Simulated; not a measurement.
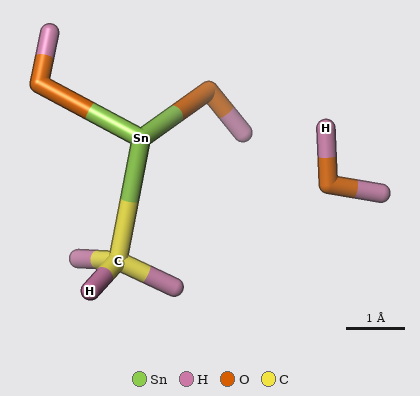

*The starting structure (stick view, seen at an oblique angle). Sticks mark near contacts.*

Bond lengths as drawn: C–H 1.11 Å, C–Sn 2.22 Å, H–O 0.97 to 0.98 Å and O–Sn 2.03 to 2.05 Å.

## Run report: CH$_{7}$O$_{3}$Sn, molecular dynamics (part 1 of 3)

- system: CH$_{7}$O$_{3}$Sn, multiplicity 2
- method: UKS PBE/def2-SVP

It belongs to a series of runs on one base structure; here: dynamics from the highest image of the converged band.

### Input file
```yaml
crystal:
  periodic: [false, false, false]
  atoms:
    - { symbol: Sn, position_ang: [-1.068275, 0.31929, -0.089685] }
    - { symbol: H, position_ang: [0.98074, 0.055833, 2.423619] }
    - { symbol: O, position_ang: [0.959758, 0.505998, 0.156153] }
    - { symbol: H, position_ang: [1.232823, -0.319918, 0.615868] }
    - { symbol: O, position_ang: [-1.316974, 1.214132, -1.898951] }
    - { symbol: H, position_ang: [-0.62269, 1.893661, -2.014703] }
    - { symbol: C, position_ang: [-1.523032, -1.822097, -0.480028] }
    - { symbol: H, position_ang: [-2.615925, -1.98306, -0.441298] }
    - { symbol: H, position_ang: [-1.123813, -2.043749, -1.488289] }
    - { symbol: H, position_ang: [-1.00859, -2.408112, 0.30439] }
    - { symbol: O, position_ang: [0.793393, -0.901956, 2.49625] }
    - { symbol: H, position_ang: [1.432485, -1.220523, 3.159676] }
magnetization:
  spin_polarized: true
  initial_magnetization: 1
basis:
  gaussian: { orbitals: def2-SVP }
hamiltonian:
  xc: pbe
md:
  timestep: 0.5
  n_steps: 200
  ensemble: nve
  temperature: 100.0
  initial_velocities: maxwell_boltzmann
  seed: 8462
```

Run on 4 threads of Arm Neoverse V2, 24 GiB of memory available, shared host.

Launch command:
```bash
dft run input.yaml --threads 4 --pin off --max-ram 5120MiB --backend cpu --events-out ev --progress --plain --runs-dir out
```

### Log
```
Engine: dft, aarch64-unknown-linux-gnu
Functional definition: PBE
  parameter kappa = 0.804
  parameter beta = 0.06672455060314922
  exchange = pbe_x(kappa = kappa, mu = beta*pi^2/3)
  correlation = pbe_c(beta = beta)
1284 factors; their error is unknown
mean field evaluation 1: about -13087.0740 eV, gradient 7.5e1 eV
mean field evaluation 2: about -12962.7785 eV, gradient 1.7e2 eV
mean field evaluation 4: about -13108.4624 eV, gradient 1.8e1 eV
mean field evaluation 8: about -13109.8932 eV, gradient 7.2e-1 eV
mean field evaluation 16: about -13109.8643 eV, gradient 1.4e-3 eV
mean field -13109.86433778 eV, -481.7786282283 hartree, gradient 3.9e-5 eV, S^2 0.752124; 0 other end points of the search recorded, 0 dependent functions left out
the calculation of the forces begins
reference -13109.86437925 eV, -481.7786297522 hartree; 30, 29 occupied and 87, 88 virtual orbitals, 1284 factors
md step     0: t =     0.00 fs  T =   100.0 K  F+E_penalty+E_count = -13109.86433778 eV  E_kin = 0.129260 eV  conserved = -13109.73507778 eV  (33 SCF iters)
these checks for a lower state are left out or cut short: starts, cluster_reference, orbital_swaps, neighbouring_geometries, increment
1284 factors; their error is unknown
mean field -13109.85789707 eV, -481.7783915366 hartree, gradient 1.4e-5 eV, S^2 0.752118; 0 other end points of the search recorded, 0 dependent functions left out
the calculation of the forces begins
reference -13109.85793858 eV, -481.7783930618 hartree; 30, 29 occupied and 87, 88 virtual orbitals, 1284 factors
md step     1: t =     0.50 fs  T =    95.2 K  F+E_penalty+E_count = -13109.85789707 eV  E_kin = 0.123013 eV  conserved = -13109.73488426 eV  (33 SCF iters)
[... from here on the SCF iterations and repeated set-up lines of each step are left out, up to the last step ...]
md step     2: t =     1.00 fs  T =    82.7 K  F+E_penalty+E_count = -13109.84129860 eV  E_kin = 0.106836 eV  conserved = -13109.73446297 eV  (35 SCF iters)
md step     3: t =     1.50 fs  T =    67.3 K  F+E_penalty+E_count = -13109.82103169 eV  E_kin = 0.087041 eV  conserved = -13109.73399115 eV  (35 SCF iters)
md step     4: t =     2.00 fs  T =    54.8 K  F+E_penalty+E_count = -13109.80443268 eV  E_kin = 0.070782 eV  conserved = -13109.73365088 eV  (36 SCF iters)
md step     5: t =     2.50 fs  T =    48.9 K  F+E_penalty+E_count = -13109.79682219 eV  E_kin = 0.063260 eV  conserved = -13109.73356252 eV  (29 SCF iters)
md step     6: t =     3.00 fs  T =    51.0 K  F+E_penalty+E_count = -13109.79960076 eV  E_kin = 0.065858 eV  conserved = -13109.73374272 eV  (29 SCF iters)
md step     7: t =     3.50 fs  T =    58.7 K  F+E_penalty+E_count = -13109.80996745 eV  E_kin = 0.075860 eV  conserved = -13109.73410717 eV  (35 SCF iters)
md step     8: t =     4.00 fs  T =    67.9 K  F+E_penalty+E_count = -13109.82222862 eV  E_kin = 0.087716 eV  conserved = -13109.73451233 eV  (35 SCF iters)
md step     9: t =     4.50 fs  T =    73.7 K  F+E_penalty+E_count = -13109.83006682 eV  E_kin = 0.095261 eV  conserved = -13109.73480599 eV  (35 SCF iters)
md step    10: t =     5.00 fs  T =    72.8 K  F+E_penalty+E_count = -13109.82896863 eV  E_kin = 0.094101 eV  conserved = -13109.73486732 eV  (34 SCF iters)
md step    11: t =     5.50 fs  T =    64.6 K  F+E_penalty+E_count = -13109.81812134 eV  E_kin = 0.083475 eV  conserved = -13109.73464672 eV  (35 SCF iters)
md step    12: t =     6.00 fs  T =    51.8 K  F+E_penalty+E_count = -13109.80112208 eV  E_kin = 0.066913 eV  conserved = -13109.73420873 eV  (35 SCF iters)
md step    13: t =     6.50 fs  T =    39.5 K  F+E_penalty+E_count = -13109.78486722 eV  E_kin = 0.051122 eV  conserved = -13109.73374570 eV  (35 SCF iters)
md step    14: t =     7.00 fs  T =    33.3 K  F+E_penalty+E_count = -13109.77653290 eV  E_kin = 0.043032 eV  conserved = -13109.73350077 eV  (28 SCF iters)
md step    15: t =     7.50 fs  T =    35.8 K  F+E_penalty+E_count = -13109.77988420 eV  E_kin = 0.046271 eV  conserved = -13109.73361333 eV  (28 SCF iters)
md step    16: t =     8.00 fs  T =    45.8 K  F+E_penalty+E_count = -13109.79319907 eV  E_kin = 0.059187 eV  conserved = -13109.73401209 eV  (35 SCF iters)
md step    17: t =     8.50 fs  T =    58.7 K  F+E_penalty+E_count = -13109.81033081 eV  E_kin = 0.075861 eV  conserved = -13109.73446970 eV  (35 SCF iters)
md step    18: t =     9.00 fs  T =    69.1 K  F+E_penalty+E_count = -13109.82412842 eV  E_kin = 0.089366 eV  conserved = -13109.73476226 eV  (34 SCF iters)
md step    19: t =     9.50 fs  T =    73.6 K  F+E_penalty+E_count = -13109.82988526 eV  E_kin = 0.095096 eV  conserved = -13109.73478916 eV  (34 SCF iters)
md step    20: t =    10.00 fs  T =    71.5 K  F+E_penalty+E_count = -13109.82698042 eV  E_kin = 0.092392 eV  conserved = -13109.73458816 eV  (35 SCF iters)
md step    21: t =    10.50 fs  T =    65.1 K  F+E_penalty+E_count = -13109.81838416 eV  E_kin = 0.084101 eV  conserved = -13109.73428322 eV  (35 SCF iters)
md step    22: t =    11.00 fs  T =    57.8 K  F+E_penalty+E_count = -13109.80877703 eV  E_kin = 0.074763 eV  conserved = -13109.73401402 eV  (35 SCF iters)
md step    23: t =    11.50 fs  T =    53.0 K  F+E_penalty+E_count = -13109.80236757 eV  E_kin = 0.068490 eV  conserved = -13109.73387765 eV  (28 SCF iters)
md step    24: t =    12.00 fs  T =    52.2 K  F+E_penalty+E_count = -13109.80133872 eV  E_kin = 0.067438 eV  conserved = -13109.73390052 eV  (29 SCF iters)
md step    25: t =    12.50 fs  T =    55.2 K  F+E_penalty+E_count = -13109.80538221 eV  E_kin = 0.071333 eV  conserved = -13109.73404882 eV  (35 SCF iters)
md step    26: t =    13.00 fs  T =    60.3 K  F+E_penalty+E_count = -13109.81218806 eV  E_kin = 0.077927 eV  conserved = -13109.73426154 eV  (35 SCF iters)
md step    27: t =    13.50 fs  T =    64.9 K  F+E_penalty+E_count = -13109.81842124 eV  E_kin = 0.083950 eV  conserved = -13109.73447167 eV  (35 SCF iters)
md step    28: t =    14.00 fs  T =    66.7 K  F+E_penalty+E_count = -13109.82083751 eV  E_kin = 0.086229 eV  conserved = -13109.73460849 eV  (35 SCF iters)
md step    29: t =    14.50 fs  T =    64.1 K  F+E_penalty+E_count = -13109.81744126 eV  E_kin = 0.082839 eV  conserved = -13109.73460212 eV  (35 SCF iters)
md step    30: t =    15.00 fs  T =    57.3 K  F+E_penalty+E_count = -13109.80853993 eV  E_kin = 0.074120 eV  conserved = -13109.73441987 eV  (35 SCF iters)
md step    31: t =    15.50 fs  T =    48.8 K  F+E_penalty+E_count = -13109.79714370 eV  E_kin = 0.063025 eV  conserved = -13109.73411886 eV  (35 SCF iters)
md step    32: t =    16.00 fs  T =    41.9 K  F+E_penalty+E_count = -13109.78797444 eV  E_kin = 0.054117 eV  conserved = -13109.73385744 eV  (35 SCF iters)
md step    33: t =    16.50 fs  T =    39.6 K  F+E_penalty+E_count = -13109.78503037 eV  E_kin = 0.051224 eV  conserved = -13109.73380655 eV  (28 SCF iters)
md step    34: t =    17.00 fs  T =    42.6 K  F+E_penalty+E_count = -13109.78905916 eV  E_kin = 0.055049 eV  conserved = -13109.73401031 eV  (36 SCF iters)
md step    35: t =    17.50 fs  T =    48.4 K  F+E_penalty+E_count = -13109.79694191 eV  E_kin = 0.062607 eV  conserved = -13109.73433514 eV  (36 SCF iters)
md step    36: t =    18.00 fs  T =    53.5 K  F+E_penalty+E_count = -13109.80369379 eV  E_kin = 0.069123 eV  conserved = -13109.73457050 eV  (35 SCF iters)
md step    37: t =    18.50 fs  T =    55.0 K  F+E_penalty+E_count = -13109.80561920 eV  E_kin = 0.071036 eV  conserved = -13109.73458308 eV  (35 SCF iters)
md step    38: t =    19.00 fs  T =    52.6 K  F+E_penalty+E_count = -13109.80236708 eV  E_kin = 0.067978 eV  conserved = -13109.73438942 eV  (35 SCF iters)
md step    39: t =    19.50 fs  T =    48.5 K  F+E_penalty+E_count = -13109.79675124 eV  E_kin = 0.062632 eV  conserved = -13109.73411923 eV  (33 SCF iters)
md step    40: t =    20.00 fs  T =    45.6 K  F+E_penalty+E_count = -13109.79282199 eV  E_kin = 0.058898 eV  conserved = -13109.73392412 eV  (36 SCF iters)
md step    41: t =    20.50 fs  T =    46.2 K  F+E_penalty+E_count = -13109.79355844 eV  E_kin = 0.059666 eV  conserved = -13109.73389267 eV  (36 SCF iters)
md step    42: t =    21.00 fs  T =    50.6 K  F+E_penalty+E_count = -13109.79947401 eV  E_kin = 0.065457 eV  conserved = -13109.73401746 eV  (36 SCF iters)
md step    43: t =    21.50 fs  T =    57.6 K  F+E_penalty+E_count = -13109.80867103 eV  E_kin = 0.074449 eV  conserved = -13109.73422183 eV  (35 SCF iters)
md step    44: t =    22.00 fs  T =    64.6 K  F+E_penalty+E_count = -13109.81797890 eV  E_kin = 0.083562 eV  conserved = -13109.73441666 eV  (34 SCF iters)
md step    45: t =    22.50 fs  T =    69.5 K  F+E_penalty+E_count = -13109.82433715 eV  E_kin = 0.089794 eV  conserved = -13109.73454289 eV  (35 SCF iters)
md step    46: t =    23.00 fs  T =    70.6 K  F+E_penalty+E_count = -13109.82576975 eV  E_kin = 0.091193 eV  conserved = -13109.73457670 eV  (35 SCF iters)
md step    47: t =    23.50 fs  T =    67.6 K  F+E_penalty+E_count = -13109.82182824 eV  E_kin = 0.087318 eV  conserved = -13109.73451031 eV  (35 SCF iters)
md step    48: t =    24.00 fs  T =    61.4 K  F+E_penalty+E_count = -13109.81373314 eV  E_kin = 0.079390 eV  conserved = -13109.73434310 eV  (35 SCF iters)
md step    49: t =    24.50 fs  T =    54.3 K  F+E_penalty+E_count = -13109.80431456 eV  E_kin = 0.070209 eV  conserved = -13109.73410513 eV  (34 SCF iters)
md step    50: t =    25.00 fs  T =    49.1 K  F+E_penalty+E_count = -13109.79742173 eV  E_kin = 0.063531 eV  conserved = -13109.73389102 eV  (34 SCF iters)
md step    51: t =    25.50 fs  T =    48.4 K  F+E_penalty+E_count = -13109.79638058 eV  E_kin = 0.062539 eV  conserved = -13109.73384127 eV  (28 SCF iters)
md step    52: t =    26.00 fs  T =    52.5 K  F+E_penalty+E_count = -13109.80188278 eV  E_kin = 0.067845 eV  conserved = -13109.73403783 eV  (28 SCF iters)
md step    53: t =    26.50 fs  T =    59.1 K  F+E_penalty+E_count = -13109.81084603 eV  E_kin = 0.076445 eV  conserved = -13109.73440101 eV  (35 SCF iters)
md step    54: t =    27.00 fs  T =    64.2 K  F+E_penalty+E_count = -13109.81766901 eV  E_kin = 0.082951 eV  conserved = -13109.73471812 eV  (35 SCF iters)
md step    55: t =    27.50 fs  T =    63.9 K  F+E_penalty+E_count = -13109.81742445 eV  E_kin = 0.082628 eV  conserved = -13109.73479611 eV  (34 SCF iters)
md step    56: t =    28.00 fs  T =    57.4 K  F+E_penalty+E_count = -13109.80877683 eV  E_kin = 0.074183 eV  conserved = -13109.73459335 eV  (35 SCF iters)
md step    57: t =    28.50 fs  T =    46.8 K  F+E_penalty+E_count = -13109.79466778 eV  E_kin = 0.060439 eV  conserved = -13109.73422859 eV  (35 SCF iters)
md step    58: t =    29.00 fs  T =    36.1 K  F+E_penalty+E_count = -13109.78057950 eV  E_kin = 0.046692 eV  conserved = -13109.73388714 eV  (35 SCF iters)
md step    59: t =    29.50 fs  T =    29.4 K  F+E_penalty+E_count = -13109.77172599 eV  E_kin = 0.038014 eV  conserved = -13109.73371194 eV  (33 SCF iters)
md step    60: t =    30.00 fs  T =    28.7 K  F+E_penalty+E_count = -13109.77083524 eV  E_kin = 0.037093 eV  conserved = -13109.73374264 eV  (29 SCF iters)
md step    61: t =    30.50 fs  T =    33.7 K  F+E_penalty+E_count = -13109.77746533 eV  E_kin = 0.043537 eV  conserved = -13109.73392816 eV  (28 SCF iters)
md step    62: t =    31.00 fs  T =    42.2 K  F+E_penalty+E_count = -13109.78872370 eV  E_kin = 0.054542 eV  conserved = -13109.73418141 eV  (36 SCF iters)
md step    63: t =    31.50 fs  T =    51.2 K  F+E_penalty+E_count = -13109.80061136 eV  E_kin = 0.066187 eV  conserved = -13109.73442402 eV  (35 SCF iters)
md step    64: t =    32.00 fs  T =    57.8 K  F+E_penalty+E_count = -13109.80929329 eV  E_kin = 0.074694 eV  conserved = -13109.73459964 eV  (35 SCF iters)
md step    65: t =    32.50 fs  T =    59.9 K  F+E_penalty+E_count = -13109.81206044 eV  E_kin = 0.077398 eV  conserved = -13109.73466227 eV  (35 SCF iters)
md step    66: t =    33.00 fs  T =    56.9 K  F+E_penalty+E_count = -13109.80809276 eV  E_kin = 0.073521 eV  conserved = -13109.73457210 eV  (34 SCF iters)
md step    67: t =    33.50 fs  T =    50.1 K  F+E_penalty+E_count = -13109.79903321 eV  E_kin = 0.064709 eV  conserved = -13109.73432375 eV  (35 SCF iters)
md step    68: t =    34.00 fs  T =    42.5 K  F+E_penalty+E_count = -13109.78895756 eV  E_kin = 0.054966 eV  conserved = -13109.73399152 eV  (34 SCF iters)
md step    69: t =    34.50 fs  T =    38.2 K  F+E_penalty+E_count = -13109.78310825 eV  E_kin = 0.049368 eV  conserved = -13109.73374011 eV  (35 SCF iters)
md step    70: t =    35.00 fs  T =    39.9 K  F+E_penalty+E_count = -13109.78535238 eV  E_kin = 0.051613 eV  conserved = -13109.73373943 eV  (29 SCF iters)
md step    71: t =    35.50 fs  T =    47.7 K  F+E_penalty+E_count = -13109.79567118 eV  E_kin = 0.061646 eV  conserved = -13109.73402485 eV  (36 SCF iters)
md step    72: t =    36.00 fs  T =    58.2 K  F+E_penalty+E_count = -13109.80969431 eV  E_kin = 0.075254 eV  conserved = -13109.73444068 eV  (35 SCF iters)
md step    73: t =    36.50 fs  T =    66.8 K  F+E_penalty+E_count = -13109.82103827 eV  E_kin = 0.086291 eV  conserved = -13109.73474764 eV  (35 SCF iters)
md step    74: t =    37.00 fs  T =    69.7 K  F+E_penalty+E_count = -13109.82488463 eV  E_kin = 0.090089 eV  conserved = -13109.73479566 eV  (35 SCF iters)
md step    75: t =    37.50 fs  T =    66.3 K  F+E_penalty+E_count = -13109.82028386 eV  E_kin = 0.085678 eV  conserved = -13109.73460563 eV  (35 SCF iters)
md step    76: t =    38.00 fs  T =    58.5 K  F+E_penalty+E_count = -13109.80994068 eV  E_kin = 0.075626 eV  conserved = -13109.73431510 eV  (35 SCF iters)
md step    77: t =    38.50 fs  T =    49.6 K  F+E_penalty+E_count = -13109.79820532 eV  E_kin = 0.064139 eV  conserved = -13109.73406615 eV  (36 SCF iters)
md step    78: t =    39.00 fs  T =    42.5 K  F+E_penalty+E_count = -13109.78891346 eV  E_kin = 0.054984 eV  conserved = -13109.73392919 eV  (35 SCF iters)
md step    79: t =    39.50 fs  T =    38.9 K  F+E_penalty+E_count = -13109.78423586 eV  E_kin = 0.050333 eV  conserved = -13109.73390243 eV  (49 SCF iters)
md step    80: t =    40.00 fs  T =    39.2 K  F+E_penalty+E_count = -13109.78461050 eV  E_kin = 0.050654 eV  conserved = -13109.73395695 eV  (35 SCF iters)
md step    81: t =    40.50 fs  T =    42.6 K  F+E_penalty+E_count = -13109.78914627 eV  E_kin = 0.055075 eV  conserved = -13109.73407160 eV  (35 SCF iters)
md step    82: t =    41.00 fs  T =    47.8 K  F+E_penalty+E_count = -13109.79597906 eV  E_kin = 0.061746 eV  conserved = -13109.73423289 eV  (35 SCF iters)
md step    83: t =    41.50 fs  T =    52.7 K  F+E_penalty+E_count = -13109.80255515 eV  E_kin = 0.068144 eV  conserved = -13109.73441156 eV  (35 SCF iters)
md step    84: t =    42.00 fs  T =    55.4 K  F+E_penalty+E_count = -13109.80615494 eV  E_kin = 0.071609 eV  conserved = -13109.73454567 eV  (34 SCF iters)
md step    85: t =    42.50 fs  T =    54.4 K  F+E_penalty+E_count = -13109.80486984 eV  E_kin = 0.070313 eV  conserved = -13109.73455692 eV  (35 SCF iters)
md step    86: t =    43.00 fs  T =    49.8 K  F+E_penalty+E_count = -13109.79875849 eV  E_kin = 0.064355 eV  conserved = -13109.73440373 eV  (35 SCF iters)
md step    87: t =    43.50 fs  T =    43.5 K  F+E_penalty+E_count = -13109.79037664 eV  E_kin = 0.056235 eV  conserved = -13109.73414135 eV  (34 SCF iters)
md step    88: t =    44.00 fs  T =    38.6 K  F+E_penalty+E_count = -13109.78385216 eV  E_kin = 0.049933 eV  conserved = -13109.73391897 eV  (35 SCF iters)
md step    89: t =    44.50 fs  T =    37.7 K  F+E_penalty+E_count = -13109.78262117 eV  E_kin = 0.048740 eV  conserved = -13109.73388107 eV  (35 SCF iters)
md step    90: t =    45.00 fs  T =    41.2 K  F+E_penalty+E_count = -13109.78730214 eV  E_kin = 0.053258 eV  conserved = -13109.73404442 eV  (35 SCF iters)
md step    91: t =    45.50 fs  T =    47.3 K  F+E_penalty+E_count = -13109.79544646 eV  E_kin = 0.061161 eV  conserved = -13109.73428519 eV  (35 SCF iters)
md step    92: t =    46.00 fs  T =    53.3 K  F+E_penalty+E_count = -13109.80334600 eV  E_kin = 0.068894 eV  conserved = -13109.73445213 eV  (35 SCF iters)
md step    93: t =    46.50 fs  T =    57.1 K  F+E_penalty+E_count = -13109.80828709 eV  E_kin = 0.073804 eV  conserved = -13109.73448319 eV  (35 SCF iters)
md step    94: t =    47.00 fs  T =    58.1 K  F+E_penalty+E_count = -13109.80955867 eV  E_kin = 0.075141 eV  conserved = -13109.73441775 eV  (34 SCF iters)
md step    95: t =    47.50 fs  T =    57.0 K  F+E_penalty+E_count = -13109.80796347 eV  E_kin = 0.073636 eV  conserved = -13109.73432714 eV  (35 SCF iters)
md step    96: t =    48.00 fs  T =    54.6 K  F+E_penalty+E_count = -13109.80479234 eV  E_kin = 0.070542 eV  conserved = -13109.73425070 eV  (35 SCF iters)
md step    97: t =    48.50 fs  T =    51.8 K  F+E_penalty+E_count = -13109.80120585 eV  E_kin = 0.067018 eV  conserved = -13109.73418763 eV  (35 SCF iters)
md step    98: t =    49.00 fs  T =    49.5 K  F+E_penalty+E_count = -13109.79817602 eV  E_kin = 0.064045 eV  conserved = -13109.73413141 eV  (35 SCF iters)
md step    99: t =    49.50 fs  T =    48.3 K  F+E_penalty+E_count = -13109.79653785 eV  E_kin = 0.062441 eV  conserved = -13109.73409650 eV  (35 SCF iters)
md step   100: t =    50.00 fs  T =    48.5 K  F+E_penalty+E_count = -13109.79676873 eV  E_kin = 0.062656 eV  conserved = -13109.73411258 eV  (35 SCF iters)
md step   101: t =    50.50 fs  T =    49.8 K  F+E_penalty+E_count = -13109.79857121 eV  E_kin = 0.064376 eV  conserved = -13109.73419566 eV  (35 SCF iters)
md step   102: t =    51.00 fs  T =    51.3 K  F+E_penalty+E_count = -13109.80067982 eV  E_kin = 0.066359 eV  conserved = -13109.73432049 eV  (35 SCF iters)
md step   103: t =    51.50 fs  T =    51.7 K  F+E_penalty+E_count = -13109.80128002 eV  E_kin = 0.066861 eV  conserved = -13109.73441916 eV  (35 SCF iters)
md step   104: t =    52.00 fs  T =    50.0 K  F+E_penalty+E_count = -13109.79903314 eV  E_kin = 0.064615 eV  conserved = -13109.73441775 eV  (35 SCF iters)
md step   105: t =    52.50 fs  T =    46.3 K  F+E_penalty+E_count = -13109.79414395 eV  E_kin = 0.059847 eV  conserved = -13109.73429707 eV  (35 SCF iters)
md step   106: t =    53.00 fs  T =    42.1 K  F+E_penalty+E_count = -13109.78857239 eV  E_kin = 0.054440 eV  conserved = -13109.73413245 eV  (35 SCF iters)
```

Cost: the PBE/def2-SVP dynamics run behind this (12 atoms in its input) took 6.4 min of wall time on 4 threads of Arm Neoverse V2. The machine was shared, and the program was a development build.
